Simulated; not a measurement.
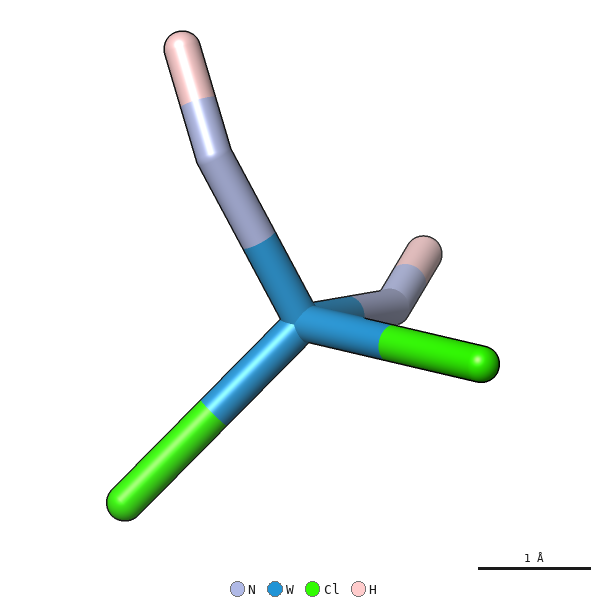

The structure as it stands in the input.

The calculation was set up as follows.

```yaml
crystal:
  periodic: [false, false, false]
  atoms:
    - {symbol: N, position_ang: [-0.887960, -1.163692, -0.413590]}
    - {symbol: W, position_ang: [0.460578, -0.117436, -0.088918]}
    - {symbol: N, position_ang: [-0.098432, 1.383785, 0.583782]}
    - {symbol: Cl, position_ang: [1.770703, -1.134407, 1.471678]}
    - {symbol: Cl, position_ang: [1.476533, 0.344725, -2.073947]}
    - {symbol: H, position_ang: [-1.864584, -1.415618, -0.437744]}
    - {symbol: H, position_ang: [-0.795538, 2.034543, 0.913039]}
basis:
  gaussian: {orbitals: def2-SVP}
hamiltonian: {xc: {name: revPBE}, dispersion: d3bj}
md: {timestep: 2 fs, n_steps: 30, ensemble: nve, temperature: 700, initial_velocities: maxwell_boltzmann, seed: 414}
```

It was started with:

```sh
dft run in.yaml --threads 4 --pin off --events-out ev --progress --plain --max-ram 10444MiB
```

What the program printed (its end):

```
mean field -29874.32551070 eV, -1097.8612129730 hartree, gradient 6.2e-6 eV, S^2 0.000000; 0 other end points of the search recorded, 0 dependent functions left out
the calculation of the forces begins
reference -29874.32559118 eV, -1097.8612159308 hartree; 32, 32 occupied and 74, 74 virtual orbitals, 1157 factors
1157 factors; their error is unknown
mean field -29874.32551070 eV, -1097.8612129730 hartree, gradient 1.1e-5 eV, S^2 0.000000; 1 other end points of the search recorded, 0 dependent functions left out
the calculation of the forces begins
reference -29874.32559118 eV, -1097.8612159308 hartree; 32, 32 occupied and 74, 74 virtual orbitals, 1157 factors
md step    30: t =    60.00 fs  T =   272.0 K  F+E_penalty+E_count = -29874.81508435 eV  E_kin = 0.175811 eV  conserved = -29874.63927313 eV  (32 SCF iters, 31 dispersion substeps)
Total energy: -29874.81516484 eV, -1097.8792074307 hartree
Atom 0 at    -0.853091    -1.215941    -0.402090 Å, force     1.388082     1.151965     0.051363 eV/Å
Atom 1 at     0.486308    -0.091232    -0.063565 Å, force    -0.003379    -3.471170    -2.966365 eV/Å
Atom 2 at    -0.184741     1.353438     0.594369 Å, force    -1.706531     2.016578     0.911386 eV/Å
Atom 3 at     1.698871    -1.202651     1.511760 Å, force     0.415199    -0.021711     0.481039 eV/Å
Atom 4 at     1.441899     0.329608    -2.241814 Å, force    -0.390374    -0.033116     1.191637 eV/Å
Atom 5 at    -1.709868    -1.688419    -0.690946 Å, force    -0.178738     0.014269     0.166868 eV/Å
Atom 6 at    -1.183807     1.607594     0.729468 Å, force     0.475742     0.343185     0.164072 eV/Å
Dipole moment:    -0.589747    -0.048549     0.093168 e Å
```

The calculation finished and met its thresholds.

The run behind this (7 atoms in its input) needed 42 s (wall time) on 4 threads of Arm Neoverse V1. The host was shared, and the program was a development build.
